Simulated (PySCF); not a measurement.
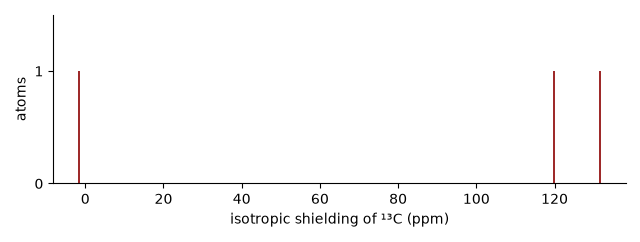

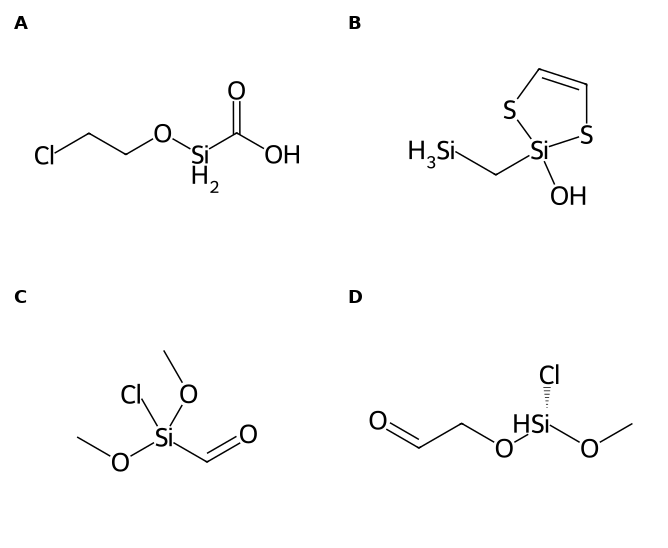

The sticks are computed shieldings of one of the molecules, for one fixed geometry (GFN2-xTB) with near-equal lines merged to their mean. Low shielding means a high chemical shift. Method: GIAO PBE0/pcSseg-1 NMR shielding, non-relativistic, gas phase (PySCF 2.14.0).

**Match the spectrum to a structure.**

A, `O=C(O)[SiH2]OCCCl`. Its 3 C atoms give lines at −1.6, 119.9, 131.5 ppm.

The geometry is semi-empirical. Around Si such bond lengths and angles can be off by a tenth of an ångström or more and by several degrees, and values that hang on the shape move with them.

Cost: 4 timed runs behind this (PBE0/pcSseg-1 NMR shielding; inputs of 15 to 16 atoms) took 52 to 71 s of wall time each, on one thread of Arm Neoverse N1. The hosts were shared with other jobs, which can slow a run.
